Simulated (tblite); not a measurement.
**Run report: C$_{3}$HF$_{4}$, molecular dynamics**

- system: C$_{3}$HF$_{4}$, multiplicity 2, SMILES F[C]=C(F)C(F)F
- method: GFN1-xTB, R-SCC (tblite 0.8.0)

The geometry comes from this level: PBE0-D4/def2-TZVP.

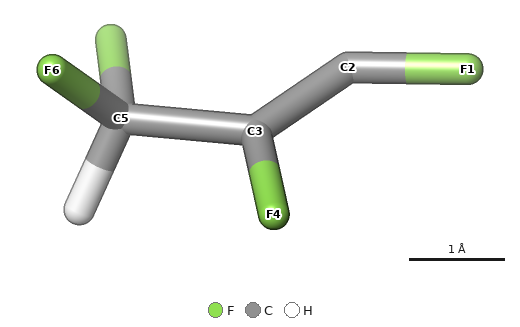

The structure as given in the input (stick view, seen at a tilt; atoms are numbered from 1 in the order of the input).

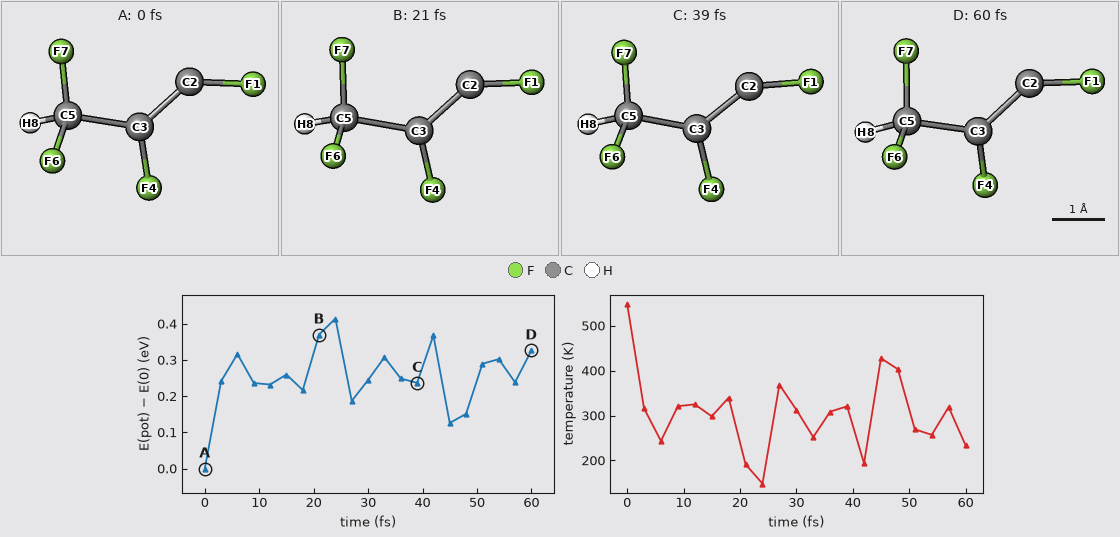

Frames of the molecular dynamics (ball-and-stick, seen at a tilt) above the curves, on which the letters mark them. The trajectory kept here has 21 frames over 60 fs. The temperature starts at 549 K, ranges from 148 to 549 K and averages 300 K over the second half. The potential energy ends 0.326 eV above its first value. After an unweighted best fit of the last frame on the first, the root-mean-square displacement is 0.16 Å.

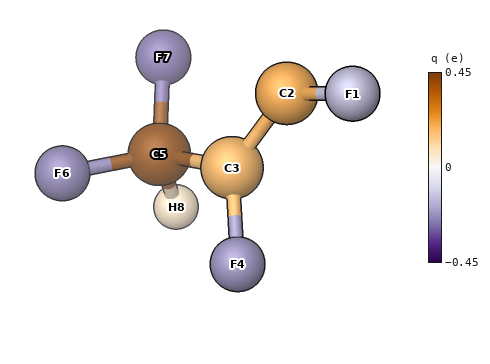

Mulliken charges, as the colour of each atom (ball-and-stick view, seen at a tilt; atoms are numbered from 1 in the order of the input). By element: F −0.28 to −0.14, C +0.18 to +0.43 and H +0.08 e.

The input that produced these results follows, with the program's output.

**Input (script.py)**
```python
# GFN1-xTB molecular dynamics with ASE
import json
import numpy as np
from ase.io import read
from tblite.ase import TBLite
from ase.units import kJ, mol as mol_
from ase.units import Debye
from ase import units
from ase.md.velocitydistribution import MaxwellBoltzmannDistribution, Stationary, ZeroRotation
from ase.md.verlet import VelocityVerlet

mol = read("input.xyz")
start = mol.get_positions()

mol.calc = TBLite(method="GFN1-xTB", multiplicity=2, verbosity=0)
MaxwellBoltzmannDistribution(mol, temperature_K=300, rng=np.random.default_rng(896))
Stationary(mol)
ZeroRotation(mol)
dyn = VelocityVerlet(mol, timestep=0.1 * units.fs, trajectory="md.traj", logfile="-", loginterval=30)
dyn.run(600)
print(f"Potential energy: {mol.get_potential_energy() / (kJ / mol_):.6f} kJ/mol")
print(f"Dipole: {np.linalg.norm(mol.get_dipole_moment()) / Debye:.4f} D")
print("Charges:", np.round(mol.get_charges(), 4))
print("Final positions (angstrom):")
for a in mol:
    print(f"{a.symbol:<2} {a.x:12.6f} {a.y:12.6f} {a.z:12.6f}")
json.dump(dict(energy=mol.get_potential_energy(), forces=mol.get_forces().tolist(), dipole=mol.get_dipole_moment().tolist(), charges=mol.get_charges().tolist(),
               symbols=mol.get_chemical_symbols(), start=start.tolist(), final=mol.positions.tolist()), open("results.json", "w"))
```

**File input.xyz**
```
8

F      2.201500    -1.378500     0.916200
C      1.400300    -0.444800     0.528700
C      0.167200    -0.501600     0.077100
F     -0.496400    -1.658700    -0.054400
C     -0.623300     0.690300    -0.348600
F     -1.688700     0.856000     0.472900
F      0.139200     1.798400    -0.278500
H     -1.007500     0.581700    -1.369200
```

Launched with:
```bash
python script.py
```

**Log**
```
Time[ps]      Etot[eV]     Epot[eV]     Ekin[eV]    T[K]
0.0000        -742.5788    -743.1469       0.5681   549.4
0.0030        -742.5787    -742.9055       0.3267   316.0
0.0060        -742.5787    -742.8304       0.2517   243.4
0.0090        -742.5788    -742.9105       0.3318   320.8
0.0120        -742.5788    -742.9148       0.3360   324.9
0.0150        -742.5788    -742.8871       0.3083   298.2
0.0180        -742.5788    -742.9300       0.3512   339.7
0.0210        -742.5788    -742.7766       0.1978   191.3
0.0240        -742.5788    -742.7323       0.1536   148.5
0.0270        -742.5788    -742.9600       0.3812   368.6
0.0300        -742.5788    -742.9023       0.3235   312.9
0.0330        -742.5788    -742.8395       0.2607   252.1
0.0360        -742.5788    -742.8980       0.3192   308.6
0.0390        -742.5788    -742.9102       0.3314   320.5
0.0420        -742.5788    -742.7789       0.2002   193.6
0.0450        -742.5788    -743.0210       0.4422   427.6
0.0480        -742.5788    -742.9957       0.4169   403.1
0.0510        -742.5788    -742.8574       0.2786   269.4
0.0540        -742.5788    -742.8445       0.2657   257.0
0.0570        -742.5789    -742.9085       0.3296   318.8
0.0600        -742.5788    -742.8206       0.2417   233.8
Potential energy: -71671.288667 kJ/mol
Dipole: 1.3517 D
Charges: [-0.1384  0.2052  0.1842 -0.2213  0.4271 -0.2554 -0.2822  0.0808]
Final positions (angstrom):
F      2.215622    -1.285681     0.959044
C      1.343255    -0.387071     0.642355
C      0.072903    -0.525684     0.103411
F     -0.464274    -1.687753    -0.242019
C     -0.726100     0.621953    -0.335417
F     -1.647405     0.959417     0.609214
F      0.225272     1.651811    -0.373554
H     -1.251470     0.607035    -1.243050
```

**Trajectory as extended XYZ (Å, eV, eV/Å), 21 frames, from step=0 to step=600**
```
8
Properties=species:S:1:pos:R:3:forces:R:3 step=0 time_fs=0.0 energy=-743.14691 temperature=549.4
F     2.2015   -1.3785    0.9162    0.3375  -0.3509   0.1317
C     1.4003   -0.4448    0.5287   -0.6751   0.2643  -0.1976
C     0.1672   -0.5016    0.0771    1.0306   0.3163   0.4214
F    -0.4964   -1.6587   -0.0544   -0.2947  -0.4048  -0.1155
C    -0.6233    0.6903   -0.3486   -0.4002   0.1261   0.0003
F    -1.6887    0.8560    0.4729    0.1734   0.0710  -0.0832
F     0.1392    1.7984   -0.2785   -0.0606  -0.1480  -0.0011
H    -1.0075    0.5817   -1.3692   -0.1110   0.1260  -0.1559
8
Properties=species:S:1:pos:R:3:forces:R:3 step=30 time_fs=3.0 energy=-742.90545 temperature=316.0
F     2.2019   -1.3689    0.9147    0.7555  -1.0594   0.3750
C     1.4095   -0.4493    0.5456   -3.4795   1.1052  -1.3485
C     0.1326   -0.4808    0.0633    3.8572  -1.5285   1.4807
F    -0.4958   -1.6921   -0.0574    0.0395   0.6480  -0.0952
C    -0.6002    0.7022   -0.3569   -1.4796   0.0624   1.1229
F    -1.6771    0.8674    0.4771    0.0351   0.0890   0.0834
F     0.1280    1.7888   -0.2774    0.9861   0.9395   0.2301
H    -1.0093    0.6578   -1.3215   -0.7143  -0.2563  -1.8484
8
Properties=species:S:1:pos:R:3:forces:R:3 step=60 time_fs=6.0 energy=-742.83043 temperature=243.4
F     2.2055   -1.3637    0.9147    0.4216  -0.7147   0.2543
C     1.3955   -0.4465    0.5534   -3.1891   0.8180  -1.2905
C     0.1242   -0.4704    0.0595    3.7771  -2.4855   1.3667
F    -0.4950   -1.7227   -0.0608    0.3194   1.4438  -0.0632
C    -0.5886    0.7144   -0.3599   -3.3775  -0.4126  -1.2387
F    -1.6652    0.8793    0.4816   -0.0292   0.0463   0.0415
F     0.1212    1.7834   -0.2753    1.6546   1.7043   0.2911
H    -1.0559    0.7136   -1.3939    0.4230  -0.3996   0.6388
8
Properties=species:S:1:pos:R:3:forces:R:3 step=90 time_fs=9.0 energy=-742.91054 temperature=320.8
F     2.2108   -1.3614    0.9158   -0.4432   0.3599  -0.0872
C     1.3600   -0.4383    0.5526   -0.1573  -0.3183  -0.1324
C     0.1414   -0.4771    0.0649    0.9364  -2.0043   0.1469
F    -0.4928   -1.7469   -0.0645    0.4732   1.7428  -0.0335
C    -0.5999    0.7235   -0.3701   -2.9758  -0.9114  -1.2775
F    -1.6535    0.8913    0.4863   -0.1245  -0.0389  -0.0358
F     0.1216    1.7855   -0.2720    1.6159   1.6244   0.1746
H    -1.0742    0.7356   -1.4285    0.6754  -0.4542   1.2450
8
Properties=species:S:1:pos:R:3:forces:R:3 step=120 time_fs=12.0 energy=-742.91477 temperature=324.9
F     2.2142   -1.3576    0.9166   -1.0113   1.1016  -0.2850
C     1.3242   -0.4322    0.5512    3.8684  -1.0313   1.4655
C     0.1644   -0.4980    0.0709   -3.2220  -1.0278  -1.5884
F    -0.4885   -1.7633   -0.0684    0.4738   1.6306  -0.0340
C    -0.6313    0.7263   -0.3879   -0.3450  -0.9903   1.3819
F    -1.6424    0.9031    0.4908   -0.3801  -0.0987  -0.0129
F     0.1292    1.7946   -0.2679    0.9518   0.7518  -0.0707
H    -1.0438    0.7199   -1.3760   -0.3357  -0.3357  -0.8566
8
Properties=species:S:1:pos:R:3:forces:R:3 step=150 time_fs=15.0 energy=-742.88709 temperature=298.2
F     2.2132   -1.3492    0.9162   -0.8703   0.9907  -0.2024
C     1.3139   -0.4330    0.5594    4.1327  -0.8789   1.5687
C     0.1664   -0.5264    0.0664   -3.9436  -0.1967  -1.8879
F    -0.4821   -1.7722   -0.0725    0.3602   1.3353  -0.0665
C    -0.6656    0.7222   -0.3967    1.5684  -0.7169   2.1174
F    -1.6332    0.9145    0.4953   -0.7457  -0.0902   0.0329
F     0.1411    1.8071   -0.2642    0.0728  -0.3640  -0.4041
H    -1.0369    0.6758   -1.3860   -0.5744  -0.0793  -1.1582
8
Properties=species:S:1:pos:R:3:forces:R:3 step=180 time_fs=18.0 energy=-742.93003 temperature=339.7
F     2.2086   -1.3365    0.9149   -0.0101   0.0176   0.1192
C     1.3307   -0.4397    0.5778    0.0104  -0.0990  -0.1532
C     0.1425   -0.5562    0.0494   -0.4968   0.8783  -0.4168
F    -0.4742   -1.7752   -0.0769    0.0602   0.7592  -0.1298
C    -0.6896    0.7128   -0.3924    1.8409  -0.6077  -0.3366
F    -1.6273    0.9256    0.5000   -1.0857  -0.0347   0.1307
F     0.1534    1.8181   -0.2623   -0.5979  -1.2687  -0.6452
H    -1.0710    0.6268   -1.4719    0.2789   0.3548   1.4317
8
Properties=species:S:1:pos:R:3:forces:R:3 step=210 time_fs=21.0 energy=-742.77660 temperature=191.3
F     2.2040   -1.3239    0.9142    1.0584  -1.1961   0.4670
C     1.3480   -0.4470    0.5953   -3.5154   0.9536  -1.5850
C     0.1147   -0.5795    0.0293    2.5657   2.0095   0.8812
F    -0.4660   -1.7749   -0.0818   -0.4383  -0.1374  -0.2136
C    -0.7003    0.6991   -0.3888    2.1244  -0.2678  -0.2894
F    -1.6262    0.9364    0.5052   -1.1343  -0.0407   0.2264
F     0.1631    1.8234   -0.2632   -0.8977  -1.7934  -0.7125
H    -1.0881    0.6058   -1.4564    0.2372   0.4724   1.2259
8
Properties=species:S:1:pos:R:3:forces:R:3 step=240 time_fs=24.0 energy=-742.73231 temperature=148.5
F     2.2038   -1.3163    0.9155    1.1547  -1.3332   0.4667
C     1.3418   -0.4479    0.6021   -3.9625   1.0813  -1.7789
C     0.1041   -0.5887    0.0150    3.4034   2.3759   1.3346
F    -0.4597   -1.7750   -0.0877   -0.7345  -0.6495  -0.2777
C    -0.6956    0.6837   -0.3857    2.4509   0.4571   2.1237
F    -1.6302    0.9470    0.5115   -0.7922  -0.1799   0.2469
F     0.1688    1.8206   -0.2674   -0.8932  -1.9689  -0.6446
H    -1.0916    0.6225   -1.3562   -0.6267   0.2172  -1.4707
8
Properties=species:S:1:pos:R:3:forces:R:3 step=270 time_fs=27.0 energy=-742.96004 temperature=368.6
F     2.2085   -1.3143    0.9188    0.0636  -0.2137   0.1024
C     1.3089   -0.4418    0.5968   -1.1877   0.1067  -0.7223
C     0.1165   -0.5815    0.0097    1.7286   1.5150   0.8609
F    -0.4566   -1.7777   -0.0949   -0.5692  -0.2788  -0.3107
C    -0.6744    0.6716   -0.3700    0.8727   1.1285   0.9029
F    -1.6378    0.9568    0.5189   -0.2187  -0.4094   0.1442
F     0.1705    1.8089   -0.2745   -0.7094  -1.8570  -0.4869
H    -1.1359    0.6591   -1.3493    0.0200   0.0087  -0.4904
8
Properties=species:S:1:pos:R:3:forces:R:3 step=300 time_fs=30.0 energy=-742.90231 temperature=312.9
F     2.2134   -1.3134    0.9225   -1.0455   0.8828  -0.2498
C     1.2687   -0.4348    0.5868    3.3663  -0.6917   1.2349
C     0.1402   -0.5638    0.0102   -1.8237   0.0663  -0.4965
F    -0.4561   -1.7816   -0.1036   -0.2488   0.3896  -0.3251
C    -0.6472    0.6675   -0.3479   -1.2833   1.6204  -1.1899
F    -1.6463    0.9647    0.5269    0.3250  -0.6065   0.0055
F     0.1690    1.7889   -0.2838   -0.3216  -1.3619  -0.2610
H    -1.1773    0.6951   -1.3832    1.0316  -0.2990   1.2819
8
Properties=species:S:1:pos:R:3:forces:R:3 step=330 time_fs=33.0 energy=-742.83945 temperature=252.1
F     2.2138   -1.3086    0.9253   -1.3591   1.1718  -0.3543
C     1.2513   -0.4323    0.5853    5.5365  -0.8733   2.2787
C     0.1518   -0.5453    0.0074   -3.5959  -0.9270  -1.1319
F    -0.4567   -1.7839   -0.1136   -0.0633   0.8158  -0.3255
C    -0.6283    0.6746   -0.3330   -1.9290   1.2135  -0.7875
F    -1.6535    0.9698    0.5350    0.5720  -0.6290   0.0335
F     0.1662    1.7629   -0.2942    0.3804  -0.3365   0.0276
H    -1.1414    0.7067   -1.3268    0.4584  -0.4354   0.2595
8
Properties=species:S:1:pos:R:3:forces:R:3 step=360 time_fs=36.0 energy=-742.89796 temperature=308.6
F     2.2085   -1.2989    0.9265   -0.6792   0.4901  -0.1611
C     1.2704   -0.4359    0.5986    2.3574  -0.4205   0.8361
C     0.1404   -0.5330   -0.0021   -0.9134  -1.2493   0.3820
F    -0.4577   -1.7824   -0.1252    0.0080   1.0336  -0.2891
C    -0.6225    0.6900   -0.3225   -1.5606  -0.0314   0.9243
F    -1.6582    0.9722    0.5432    0.5342  -0.4738   0.0846
F     0.1652    1.7354   -0.3045    1.2372   1.0007   0.2859
H    -1.0749    0.6826   -1.2625   -0.9836  -0.3494  -2.0626
8
Properties=species:S:1:pos:R:3:forces:R:3 step=390 time_fs=39.0 energy=-742.91021 temperature=320.5
F     2.2004   -1.2873    0.9271    0.8199  -0.9998   0.2828
C     1.3058   -0.4418    0.6176   -2.1451   0.9169  -1.0869
C     0.1224   -0.5296   -0.0089    2.1024  -1.1239   1.8740
F    -0.4587   -1.7764   -0.1381   -0.0159   0.9962  -0.2193
C    -0.6294    0.7050   -0.3087   -2.5572  -1.4135  -1.3714
F    -1.6604    0.9725    0.5518    0.4192  -0.2646  -0.0524
F     0.1696    1.7124   -0.3137    1.5960   1.8518   0.2917
H    -1.0715    0.6306   -1.3305   -0.2193   0.0367   0.2816
8
Properties=species:S:1:pos:R:3:forces:R:3 step=420 time_fs=42.0 energy=-742.77892 temperature=193.6
F     2.1958   -1.2801    0.9289    1.8881  -2.0471   0.6106
C     1.3273   -0.4414    0.6296   -4.2712   1.8857  -1.8867
C     0.1182   -0.5339   -0.0029    2.8038  -0.4837   2.1286
F    -0.4598   -1.7659   -0.1519   -0.0587   0.7042  -0.1500
C    -0.6534    0.7103   -0.3036   -1.9341  -2.1166  -2.4047
F    -1.6608    0.9715    0.5601    0.2322  -0.0861  -0.0945
F     0.1810    1.6974   -0.3215    1.1359   1.6978   0.1659
H    -1.0921    0.5818   -1.3871    0.2041   0.4457   1.6308
8
Properties=species:S:1:pos:R:3:forces:R:3 step=450 time_fs=45.0 energy=-743.02104 temperature=427.6
F     2.1992   -1.2815    0.9333    1.2378  -1.2892   0.4301
C     1.3201   -0.4285    0.6287   -2.6680   1.0384  -1.2065
C     0.1329   -0.5416    0.0178    1.2024   0.2784   1.3150
F    -0.4611   -1.7522   -0.1665   -0.0100   0.3561  -0.1010
C    -0.6905    0.7010   -0.3142    0.4325  -1.5710  -0.5113
F    -1.6601    0.9701    0.5681    0.0509  -0.0049   0.0348
F     0.1975    1.6899   -0.3286    0.1512   0.8609   0.0328
H    -1.1022    0.5676   -1.3241   -0.3967   0.3313   0.0061
8
Properties=species:S:1:pos:R:3:forces:R:3 step=480 time_fs=48.0 energy=-742.99567 temperature=403.1
F     2.2079   -1.2886    0.9396   -0.1658   0.2493   0.0127
C     1.2953   -0.4084    0.6199    1.5223  -0.3975   0.5898
C     0.1550   -0.5477    0.0474   -2.2678   0.6031  -0.5099
F    -0.4624   -1.7368   -0.1815    0.0973   0.0709  -0.0447
C    -0.7243    0.6807   -0.3276    2.5739  -0.4879   1.9089
F    -1.6591    0.9686    0.5763    0.0375  -0.0235   0.1232
F     0.2146    1.6863   -0.3356   -0.8305  -0.0092  -0.1388
H    -1.1490    0.5794   -1.2696   -0.9669  -0.0053  -1.9412
8
Properties=species:S:1:pos:R:3:forces:R:3 step=510 time_fs=51.0 energy=-742.85741 temperature=269.4
F     2.2162   -1.2947    0.9460   -1.0045   1.1413  -0.2501
C     1.2808   -0.3907    0.6150    4.3147  -1.0945   1.7970
C     0.1615   -0.5496    0.0735   -4.5408   0.5602  -1.8857
F    -0.4633   -1.7211   -0.1968    0.1395  -0.2299   0.0196
C    -0.7418    0.6567   -0.3310    1.7349   0.3103  -0.2507
F    -1.6579    0.9670    0.5849    0.1873  -0.0983  -0.0103
F     0.2280    1.6828   -0.3431   -1.5102  -0.6360  -0.2818
H    -1.2577    0.5948   -1.3362    0.6792   0.0470   0.8620
8
Properties=species:S:1:pos:R:3:forces:R:3 step=540 time_fs=54.0 energy=-742.84455 temperature=257.0
F     2.2201   -1.2959    0.9513   -1.0939   1.1729  -0.2856
C     1.2942   -0.3807    0.6217    2.2967  -1.3599   0.8629
C     0.1381   -0.5472    0.0875   -2.1803   0.7915  -1.0851
F    -0.4636   -1.7065   -0.2119    0.0530  -0.6403   0.0380
C    -0.7464    0.6350   -0.3346    1.1145   1.2168  -0.5346
F    -1.6558    0.9649    0.5935    0.3167  -0.1346  -0.1242
F     0.2347    1.6765   -0.3520   -1.7407  -0.9325  -0.3118
H    -1.3180    0.6122   -1.3493    1.2339  -0.1140   1.4404
8
Properties=species:S:1:pos:R:3:forces:R:3 step=570 time_fs=57.0 energy=-742.90848 temperature=318.8
F     2.2193   -1.2921    0.9555   -0.6241   0.5749  -0.1245
C     1.3232   -0.3802    0.6343   -1.3919  -1.0591  -0.6895
C     0.0999   -0.5393    0.0940    1.7089   0.8469   0.4609
F    -0.4637   -1.6949   -0.2269   -0.1056  -1.0292  -0.0218
C    -0.7422    0.6219   -0.3406    1.7185   1.8549   1.6640
F    -1.6523    0.9623    0.6015    0.3164  -0.0685  -0.0771
F     0.2336    1.6661   -0.3622   -1.5932  -0.8679  -0.2591
H    -1.2852    0.6201   -1.2600   -0.0290  -0.2520  -0.9529
8
Properties=species:S:1:pos:R:3:forces:R:3 step=600 time_fs=60.0 energy=-742.82056 temperature=233.8
F     2.2156   -1.2857    0.9590    0.0125  -0.2026   0.1173
C     1.3433   -0.3871    0.6423   -3.5167  -0.3047  -1.5207
C     0.0729   -0.5257    0.1034    3.8200   0.1044   1.3198
F    -0.4643   -1.6878   -0.2420   -0.1198  -0.9790  -0.0425
C    -0.7261    0.6220   -0.3354    1.2594   2.0237   1.9894
F    -1.6474    0.9594    0.6092    0.2652   0.0513  -0.1233
F     0.2253    1.6518   -0.3735   -1.1846  -0.4218  -0.1656
H    -1.2515    0.6070   -1.2430   -0.5360  -0.2715  -1.5746
```

**Results in brief**

| quantity | value |
| --- | --- |
| outcome | finished |
| mean temperature over the second half | 300 K |
| trajectory | 21 frames kept, 60 fs |
| potential energy (last step) | −27.298152 hartree |
| largest force (last step) | 4.043 eV/Å |
| dipole moment (last step) | 1.35 D |
| hardware | 1 thread of Intel Xeon @ 2.70GHz, 189 GiB of memory available, shared host |
| wall time | 2.6 s |
| peak memory | 0.093 GiB |

Settings chosen away from the usual ones: time_step. The record of the run, not the program, notes: no spin polarisation. So short a trajectory is not equilibrated.
